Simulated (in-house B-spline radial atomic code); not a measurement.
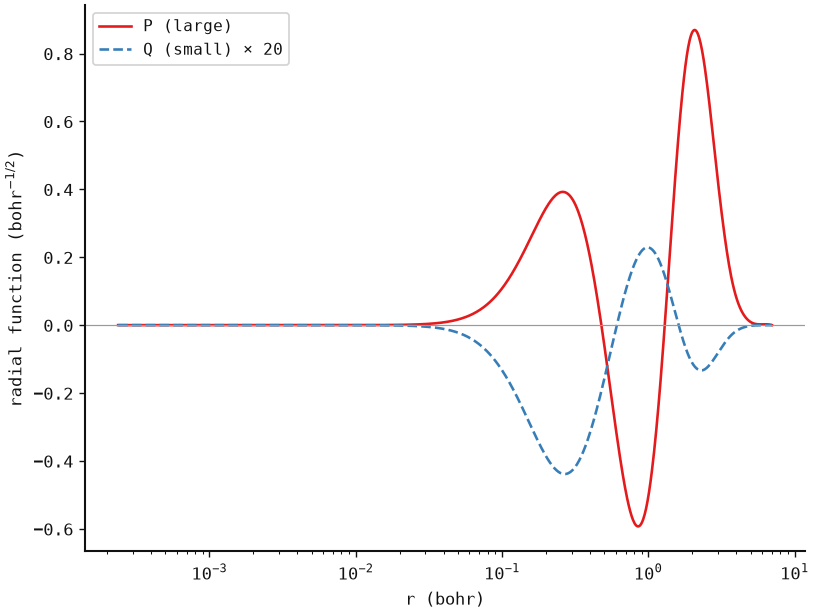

Po¹⁶⁺ (Z = 84, 68 electrons); electrons: [Kr] 4d9 4f14 5s2 5p6 6f1 (open shells shared over both j by 2j + 1). All numbers are computed, not measured: Dirac-Hartree-Fock, average of configuration, Fermi nucleus, basis-set limit (an in-house B-spline radial code).

```
Z = 84
electrons = 68.0
configuration = [Kr] 4d9 4f14 5s2 5p6 6f1
hamiltonian = dirac
method = hf
spin_polarised = False
nucleus = fermi
rms_radius = 5.5628
mass_number = 209
atomic_mass = 208.982430361
speed_of_light = 137.035999084
```

The plot shows the large and small radial components of one occupied spinor.

**Which spinor (n, l, j) is it?**

It is 6f7/2. The spinor has κ = −4: the large component has l = 3 and 2 radial nodes (r = 0.478 and 1.30 bohr), the small one has l = 4. The small component carries 0.023 % of the norm; ⟨r⟩ = 2.00 bohr and the eigenvalue is −148.9 eV. The nodes of P give n − l − 1 and its extent picks the shell; Q has as many nodes as P for κ < 0 and one more for κ > 0.

Cost: the calculation behind this took 1.5 s of wall time on one thread (processor not recorded).
